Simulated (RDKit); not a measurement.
Geometry relaxation of C$_{2}$H$_{5}$NOSi

- system: C$_{2}$H$_{5}$NOSi
- method: MMFF94 (RDKit 2026.09.1)

The geometry comes from this level: GFN2-xTB.

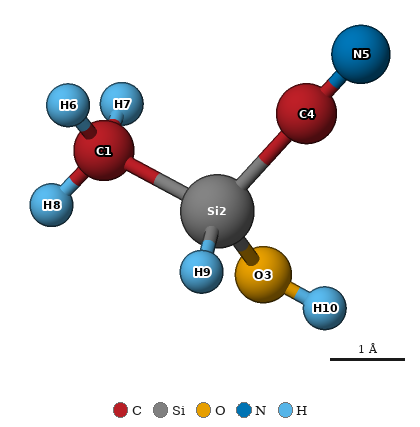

Figure 1. The input geometry (ball-and-stick view, seen at a tilt; atoms are numbered from 1 in the order of the input).

**Results in brief**

- outcome: converged
- total energy: 0.024243 hartree
- hardware: 1 thread of Intel Xeon (Granite Rapids), 64 GiB of memory available, shared host
- peak memory: 0.073 GiB

**Input (run.py)**
```python
# MMFF94 minimise with RDKit
import json
import numpy as np
from rdkit import Chem
from rdkit.Chem import AllChem

mol = Chem.MolFromMolFile("mol.sdf", removeHs=False)
symbols = [a.GetSymbol() for a in mol.GetAtoms()]
start = mol.GetConformer().GetPositions().copy()

props = AllChem.MMFFGetMoleculeProperties(mol, mmffVariant="MMFF94")
ff = AllChem.MMFFGetMoleculeForceField(mol, props)
e0 = ff.CalcEnergy()
print(f"start   E = {e0:.5f} kcal/mol")
path, flag, n = [], 1, 0
while flag and n < 2000:
    flag = ff.Minimize(maxIts=20, forceTol=0.0001)
    n += 20
    path.append((n, ff.CalcEnergy(), mol.GetConformer().GetPositions().tolist()))
    print(f"{n:5d}   E = {path[-1][1]:.5f} kcal/mol")
print("converged" if flag == 0 else "iteration limit reached")
final = mol.GetConformer().GetPositions()
for a, p in zip(symbols, final):
    print(f"{a:<2} {p[0]:11.5f} {p[1]:11.5f} {p[2]:11.5f}")
print(f"energy gained {e0 - path[-1][1]:.4f} kcal/mol")
json.dump(dict(symbols=symbols, start=start.tolist(), start_energy=e0, energy=path[-1][1], final=final.tolist(), path=path, success=flag == 0), open("results.json", "w"))
```

**File mol.sdf**
```

     RDKit          3D

 10  9  0  0  0  0  0  0  0  0999 V2000
   -1.1438   -0.8861    0.0695 C   0  0  0  0  0  0  0  0  0  0  0  0
    0.3763    0.1897    0.3798 Si  0  0  1  0  0  4  0  0  0  0  0  0
    1.6468   -0.6980   -0.1041 O   0  0  0  0  0  0  0  0  0  0  0  0
    0.2462    1.7383   -0.6735 C   0  0  0  0  0  0  0  0  0  0  0  0
    0.1674    2.6901   -1.3058 N   0  0  0  0  0  0  0  0  0  0  0  0
   -2.0554   -0.3690    0.3529 H   0  0  0  0  0  0  0  0  0  0  0  0
   -1.2279   -1.1591   -0.9791 H   0  0  0  0  0  0  0  0  0  0  0  0
   -1.0881   -1.8048    0.6457 H   0  0  0  0  0  0  0  0  0  0  0  0
    0.5377    0.6682    1.7544 H   0  0  0  0  0  0  0  0  0  0  0  0
    2.5408   -0.3693   -0.1398 H   0  0  0  0  0  0  0  0  0  0  0  0
  2  1  1  0
  3  2  1  0
  4  2  1  0
  5  4  3  0
  6  1  1  0
  7  1  1  0
  8  1  1  0
  2  9  1  1
 10  3  1  0
M  END
$$$$
```

Launch command:
```bash
python run.py
```

**Log**
```
start   E = 20.20135 kcal/mol
   20   E = 15.82396 kcal/mol
   40   E = 15.81729 kcal/mol
   60   E = 15.81562 kcal/mol
   80   E = 15.81508 kcal/mol
  100   E = 15.81441 kcal/mol
  120   E = 15.81253 kcal/mol
  140   E = 15.79913 kcal/mol
  160   E = 15.71525 kcal/mol
  180   E = 15.43801 kcal/mol
  200   E = 15.24837 kcal/mol
  220   E = 15.21337 kcal/mol
  240   E = 15.21278 kcal/mol
  260   E = 15.21278 kcal/mol
  280   E = 15.21278 kcal/mol
converged
C     -1.05079    -0.88073    -0.00258
Si     0.36662     0.23730     0.46143
O      1.82870    -0.55406     0.28881
C      0.27967     1.83685    -0.54537
N      0.23147     2.80123    -1.19117
H     -2.01141    -0.38340     0.16204
H     -0.99362    -1.16808    -1.05684
H     -1.03669    -1.79506     0.59825
H      0.22698     0.55502     1.90452
H      2.15906    -0.64908    -0.61908
energy gained 4.9886 kcal/mol
```

**Trajectory as extended XYZ (Å, eV, eV/Å), 14 frames, from step=20 to step=280**
```
10
Properties=species:S:1:pos:R:3 step=20 energy=0.68619
C    -1.1699   -0.8705    0.0864
Si    0.3754    0.1479    0.2902
O     1.7445   -0.7450   -0.0577
C     0.2594    1.7433   -0.7163
N     0.2073    2.7244   -1.3354
H    -2.0580   -0.3051    0.3857
H    -1.3024   -1.1803   -0.9550
H    -1.1228   -1.7741    0.7011
H     0.4953    0.4988    1.7279
H     2.5712   -0.2395   -0.1268
10
Properties=species:S:1:pos:R:3 step=40 energy=0.68590
C    -1.1678   -0.8724    0.0865
Si    0.3737    0.1466    0.3018
O     1.7462   -0.7435   -0.0386
C     0.2654    1.7406   -0.7090
N     0.2201    2.7186   -1.3342
H    -2.0566   -0.3046    0.3781
H    -1.2909   -1.1822   -0.9559
H    -1.1279   -1.7743    0.7050
H     0.4778    0.5010    1.7395
H     2.5601   -0.2298   -0.1732
10
Properties=species:S:1:pos:R:3 step=60 energy=0.68583
C    -1.1664   -0.8728    0.0868
Si    0.3734    0.1476    0.3103
O     1.7478   -0.7426   -0.0229
C     0.2700    1.7398   -0.7039
N     0.2273    2.7155   -1.3328
H    -2.0579   -0.3049    0.3699
H    -1.2823   -1.1861   -0.9553
H    -1.1299   -1.7734    0.7073
H     0.4681    0.5030    1.7480
H     2.5498   -0.2262   -0.2074
10
Properties=species:S:1:pos:R:3 step=80 energy=0.68581
C    -1.1653   -0.8732    0.0866
Si    0.3728    0.1480    0.3162
O     1.7493   -0.7411   -0.0112
C     0.2719    1.7390   -0.7009
N     0.2326    2.7132   -1.3324
H    -2.0578   -0.3060    0.3669
H    -1.2766   -1.1865   -0.9559
H    -1.1307   -1.7734    0.7074
H     0.4609    0.5056    1.7537
H     2.5429   -0.2256   -0.2304
10
Properties=species:S:1:pos:R:3 step=100 energy=0.68578
C    -1.1637   -0.8738    0.0867
Si    0.3724    0.1494    0.3240
O     1.7513   -0.7386    0.0035
C     0.2757    1.7387   -0.6955
N     0.2390    2.7113   -1.3297
H    -2.0590   -0.3059    0.3568
H    -1.2661   -1.1917   -0.9551
H    -1.1330   -1.7718    0.7114
H     0.4515    0.5077    1.7618
H     2.5318   -0.2254   -0.2640
10
Properties=species:S:1:pos:R:3 step=120 energy=0.68570
C    -1.1602   -0.8745    0.0863
Si    0.3720    0.1522    0.3349
O     1.7550   -0.7353    0.0285
C     0.2806    1.7372   -0.6918
N     0.2477    2.7059   -1.3318
H    -2.0577   -0.3112    0.3593
H    -1.2606   -1.1842   -0.9584
H    -1.1283   -1.7767    0.7044
H     0.4355    0.5167    1.7727
H     2.5160   -0.2300   -0.3040
10
Properties=species:S:1:pos:R:3 step=140 energy=0.68512
C    -1.1523   -0.8769    0.0838
Si    0.3712    0.1577    0.3533
O     1.7616   -0.7247    0.0644
C     0.2870    1.7417   -0.6745
N     0.2577    2.7090   -1.3167
H    -2.0562   -0.3073    0.3191
H    -1.2242   -1.2062   -0.9574
H    -1.1378   -1.7660    0.7217
H     0.4133    0.5186    1.7919
H     2.4797   -0.2460   -0.3855
10
Properties=species:S:1:pos:R:3 step=160 energy=0.68148
C    -1.1306   -0.8766    0.0654
Si    0.3683    0.1765    0.3948
O     1.7740   -0.6964    0.1557
C     0.2999    1.7541   -0.6484
N     0.2841    2.7122   -1.3048
H    -2.0514   -0.3407    0.3088
H    -1.1779   -1.1697   -0.9872
H    -1.1063   -1.7869    0.6692
H     0.3409    0.5390    1.8339
H     2.3991   -0.3115   -0.4873
10
Properties=species:S:1:pos:R:3 step=180 energy=0.66946
C    -1.0928   -0.8851    0.0250
Si    0.3636    0.1997    0.4409
O     1.8006   -0.6293    0.2333
C     0.2967    1.7956   -0.5755
N     0.2738    2.7515   -1.2352
H    -2.0325   -0.3468    0.1879
H    -1.0662   -1.2035   -1.0219
H    -1.1005   -1.7830    0.6523
H     0.2690    0.5364    1.8840
H     2.2883   -0.4355   -0.5905
10
Properties=species:S:1:pos:R:3 step=200 energy=0.66123
C    -1.0651   -0.8836    0.0012
Si    0.3625    0.2243    0.4574
O     1.8179   -0.5789    0.2804
C     0.2848    1.8222   -0.5511
N     0.2512    2.7840   -1.2024
H    -2.0177   -0.3777    0.1764
H    -1.0173   -1.1711   -1.0540
H    -1.0519   -1.7952    0.6051
H     0.2321    0.5478    1.9005
H     2.2035   -0.5719   -0.6135
10
Properties=species:S:1:pos:R:3 step=220 energy=0.65971
C    -1.0519   -0.8810   -0.0023
Si    0.3663    0.2360    0.4615
O     1.8277   -0.5569    0.2886
C     0.2803    1.8356   -0.5462
N     0.2333    2.8001   -1.1920
H    -2.0121   -0.3829    0.1623
H    -0.9963   -1.1691   -1.0565
H    -1.0385   -1.7953    0.5988
H     0.2279    0.5541    1.9048
H     2.1632   -0.6406   -0.6190
10
Properties=species:S:1:pos:R:3 step=240 energy=0.65969
C    -1.0509   -0.8807   -0.0026
Si    0.3666    0.2372    0.4614
O     1.8287   -0.5542    0.2888
C     0.2797    1.8368   -0.5454
N     0.2316    2.8012   -1.1912
H    -2.0115   -0.3834    0.1620
H    -0.9937   -1.1681   -1.0568
H    -1.0369   -1.7951    0.5983
H     0.2270    0.5549    1.9045
H     2.1593   -0.6486   -0.6191
10
Properties=species:S:1:pos:R:3 step=260 energy=0.65969
C    -1.0508   -0.8807   -0.0026
Si    0.3666    0.2373    0.4614
O     1.8287   -0.5541    0.2888
C     0.2797    1.8369   -0.5454
N     0.2315    2.8012   -1.1912
H    -2.0114   -0.3834    0.1620
H    -0.9936   -1.1681   -1.0568
H    -1.0367   -1.7951    0.5982
H     0.2270    0.5550    1.9045
H     2.1591   -0.6491   -0.6191
10
Properties=species:S:1:pos:R:3 step=280 energy=0.65969
C    -1.0508   -0.8807   -0.0026
Si    0.3666    0.2373    0.4614
O     1.8287   -0.5541    0.2888
C     0.2797    1.8369   -0.5454
N     0.2315    2.8012   -1.1912
H    -2.0114   -0.3834    0.1620
H    -0.9936   -1.1681   -1.0568
H    -1.0367   -1.7951    0.5982
H     0.2270    0.5550    1.9045
H     2.1591   -0.6491   -0.6191
```

Time and hardware: the RDKit run behind this (10 atoms in its input) needed 0.14 s on one thread of Intel Xeon 6975P-C (Granite Rapids). The machine was shared with other jobs.
